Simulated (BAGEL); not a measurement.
# C3H5Al (SMILES [AlH2][CH]1C=C1) at HF/STO-3G (density fitting with qzvpp-jkfit)

Aim: the vertical ionisation energy of C3H5Al at HF/STO-3G (density fitting with qzvpp-jkfit), from 2 runs. 

Program for the calculation: BAGEL 1.2.2.

1 further run of the same task is left out (it didn't finish).

## 1. The molecule

C3H5Al has 9 atoms, charge 0, and is taken as a singlet. SMILES: `[AlH2][CH]1C=C1`. The shape comes from GFN2-xTB, which is rough for such elements, and wasn't checked as a minimum.

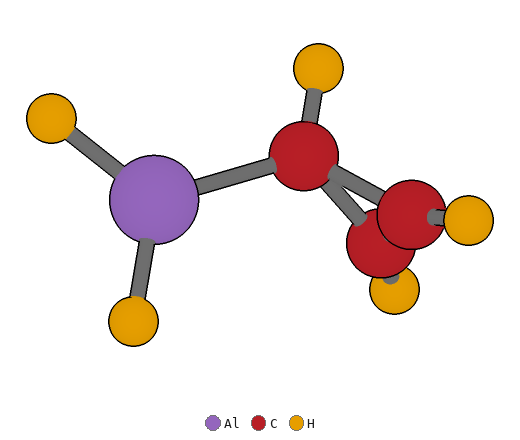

Viewed from a chosen angle; aluminium purple, carbon red, hydrogen amber.

## 2. A single-point energy at HF/STO-3G (density fitting with qzvpp-jkfit)

hf.json reads:

```json
{ "bagel": [

{
  "title": "molecule",
  "basis": "sto-3g",
  "df_basis": "qzvpp-jkfit",
  "angstrom": "true",
  "geometry": [
    { "atom": "Al", "xyz": [   -0.580110,    1.382070,   -0.781980 ] },
    { "atom": "C", "xyz": [    0.601920,   -0.073120,   -0.147680 ] },
    { "atom": "C", "xyz": [    0.041670,   -1.464120,    0.189410 ] },
    { "atom": "C", "xyz": [    0.341310,   -0.741130,    1.214260 ] },
    { "atom": "H", "xyz": [   -0.119120,    2.521360,   -1.729280 ] },
    { "atom": "H", "xyz": [   -2.063810,    1.447280,   -0.327370 ] },
    { "atom": "H", "xyz": [    1.665920,   -0.089190,   -0.447840 ] },
    { "atom": "H", "xyz": [   -0.307220,   -2.373390,   -0.235030 ] },
    { "atom": "H", "xyz": [    0.419440,   -0.609760,    2.265520 ] }
  ]
},
{ "title": "hf" },
{ "title": "print", "file": "orbitals.molden", "orbitals": "true" }

]}
```

Started as:

```sh
BAGEL_NUM_THREADS=1 BAGEL hf.json > hf.out
```

What it wrote:

```text
* using 1 threads per process

  ===============================================================
  ===============================================================

  *** Geometry ***

  { "atom" : "Al", "xyz" : [     -1.096249,      2.611734,     -1.477728 ] },
  { "atom" : "C", "xyz" : [      1.137464,     -0.138177,     -0.279075 ] },
  { "atom" : "C", "xyz" : [      0.078745,     -2.766786,      0.357933 ] },
  { "atom" : "C", "xyz" : [      0.644982,     -1.400533,      2.294619 ] },
  { "atom" : "H", "xyz" : [     -0.225104,      4.764680,     -3.267866 ] },
  { "atom" : "H", "xyz" : [     -3.900036,      2.734963,     -0.618640 ] },
  { "atom" : "H", "xyz" : [      3.148133,     -0.168545,     -0.846295 ] },
  { "atom" : "H", "xyz" : [     -0.580562,     -4.485057,     -0.444142 ] },
  { "atom" : "H", "xyz" : [      0.792627,     -1.152279,      4.281212 ] },

  Number of auxiliary basis functions:      443

  Since a DF basis is specified, we compute 2- and 3-index integrals:
    o Being stored without compression. Storage requirement is 0.003 GB

  Number of basis functions:       29
  Number of electrons      :       36

    * METHOD: MOLECULE                             0.37

  *** RHF ***

  === Nuclear Repulsion ===
   126.1482341701

      * DIIS with orbital gradients will be used.

  === RHF iteration (sto-3g) ===
      0       -353.95134590          0.00943469           0.03
      1       -353.99012751          0.00235777           0.03
      2       -353.99289676          0.00044959           0.05
      3       -353.99297388          0.00008801           0.04
      4       -353.99297612          0.00001740           0.06
      5       -353.99297626          0.00000297           0.04
      6       -353.99297626          0.00000098           0.03
      7       -353.99297626          0.00000052           0.03
      8       -353.99297626          0.00000013           0.03
      9       -353.99297626          0.00000003           0.03
     10       -353.99297626          0.00000001           0.04
     11       -353.99297626          0.00000001           0.03
    * SCF iteration converged.

    * Permanent dipole moment:
           (    0.011046,     0.070062,    -0.045979) a.u.

    * METHOD: HF                                   0.63

    * METHOD: PRINT                                0.00

  ===============================================================
```

Wall time 1.6 s (1 thread of Intel Xeon at 2.50GHz (Skylake/Cascade Lake), shared host).

## 3. The doublet cation, same level

input.json reads:

```json
{ "bagel" : [

{
  "title" : "molecule",
  "basis" : "sto-3g",
  "df_basis" : "qzvpp-jkfit",
  "angstrom" : "true",
  "geometry" : [
    { "atom" : "Al", "xyz" : [   -0.580110,    1.382070,   -0.781980 ] },
    { "atom" : "C", "xyz" : [    0.601920,   -0.073120,   -0.147680 ] },
    { "atom" : "C", "xyz" : [    0.041670,   -1.464120,    0.189410 ] },
    { "atom" : "C", "xyz" : [    0.341310,   -0.741130,    1.214260 ] },
    { "atom" : "H", "xyz" : [   -0.119120,    2.521360,   -1.729280 ] },
    { "atom" : "H", "xyz" : [   -2.063810,    1.447280,   -0.327370 ] },
    { "atom" : "H", "xyz" : [    1.665920,   -0.089190,   -0.447840 ] },
    { "atom" : "H", "xyz" : [   -0.307220,   -2.373390,   -0.235030 ] },
    { "atom" : "H", "xyz" : [    0.419440,   -0.609760,    2.265520 ] }
  ]
},
{
  "title" : "uhf",
  "charge" : 1,
  "nopen" : 1
},
{
  "title" : "print",
  "file" : "orbitals.molden",
  "orbitals" : "true"
}

]}
```

Started as:

```sh
BAGEL_NUM_THREADS=1 BAGEL input.json > input.out
```

What it wrote:

```text
* using 1 threads per process

  ===============================================================
  ===============================================================

  *** Geometry ***

  { "atom" : "Al", "xyz" : [     -1.096249,      2.611734,     -1.477728 ] },
  { "atom" : "C", "xyz" : [      1.137464,     -0.138177,     -0.279075 ] },
  { "atom" : "C", "xyz" : [      0.078745,     -2.766786,      0.357933 ] },
  { "atom" : "C", "xyz" : [      0.644982,     -1.400533,      2.294619 ] },
  { "atom" : "H", "xyz" : [     -0.225104,      4.764680,     -3.267866 ] },
  { "atom" : "H", "xyz" : [     -3.900036,      2.734963,     -0.618640 ] },
  { "atom" : "H", "xyz" : [      3.148133,     -0.168545,     -0.846295 ] },
  { "atom" : "H", "xyz" : [     -0.580562,     -4.485057,     -0.444142 ] },
  { "atom" : "H", "xyz" : [      0.792627,     -1.152279,      4.281212 ] },

  Number of auxiliary basis functions:      443

  Since a DF basis is specified, we compute 2- and 3-index integrals:
    o Being stored without compression. Storage requirement is 0.003 GB

  Number of basis functions:       29
  Number of electrons      :       36

    * METHOD: MOLECULE                             0.37

  *** Open-shell HF ***

  === Nuclear Repulsion ===
   126.1482341701

      * DIIS with orbital gradients will be used.

  === UHF iteration (sto-3g) ===
      0       -353.70758304          0.02434473           0.07
      1       -353.76890440          0.00527622           0.06
      2       -353.77249522          0.00172192           0.07
      3       -353.77307072          0.00084429           0.07
      4       -353.77317694          0.00048442           0.08
      5       -353.77328635          0.00035639           0.07
      6       -353.77338304          0.00015237           0.06
      7       -353.77340548          0.00004717           0.07
      8       -353.77340776          0.00002637           0.07
      9       -353.77340853          0.00001326           0.08
     10       -353.77340867          0.00000620           0.06
     11       -353.77340871          0.00000203           0.06
     12       -353.77340872          0.00000096           0.06
     13       -353.77340872          0.00000058           0.07
     14       -353.77340872          0.00000034           0.06
     15       -353.77340872          0.00000024           0.06
     16       -353.77340872          0.00000019           0.08
     17       -353.77340872          0.00000011           0.06
     18       -353.77340872          0.00000006           0.07
     19       -353.77340872          0.00000004           0.07
     20       -353.77340872          0.00000002           0.06
     21       -353.77340872          0.00000001           0.07
     22       -353.77340872          0.00000001           0.06
     23       -353.77340872          0.00000001           0.07
    * SCF iteration converged.

    * S^2 (UHF) is 0.7555

    * Permanent dipole moment:
           (   -0.399408,     0.889609,    -0.484341) a.u.

    * METHOD: UHF                                  1.78

    * METHOD: PRINT                                0.00

  ===============================================================
```

It took 2.7 s on 1 thread of Intel Xeon at 2.50GHz (Skylake/Cascade Lake), shared host.

## 4. Results

At HF/STO-3G (density fitting with qzvpp-jkfit):

| quantity | value |
| --- | --- |
| singlet C3H5Al: total energy | -353.99298 Eh |
| singlet C3H5Al: dipole moment | 0.21 D |
| singlet C3H5Al: HOMO energy | -6.69 eV |
| singlet C3H5Al: LUMO energy | 8.59 eV |
| singlet C3H5Al: HOMO–LUMO gap | 15.28 eV |
| doublet cation: total energy | -353.77341 Eh |
| doublet cation: ⟨S²⟩ | 0.755 |
| vertical ionisation energy (to the doublet cation) | 5.975 eV |

**Reading.** The vertical ionisation energy comes to 5.97 eV (576 kJ/mol). The negative HOMO energy of the first species, 6.69 eV, lies 0.72 eV above that difference. In a minimal basis such a difference can be off by several eV, whatever the method.
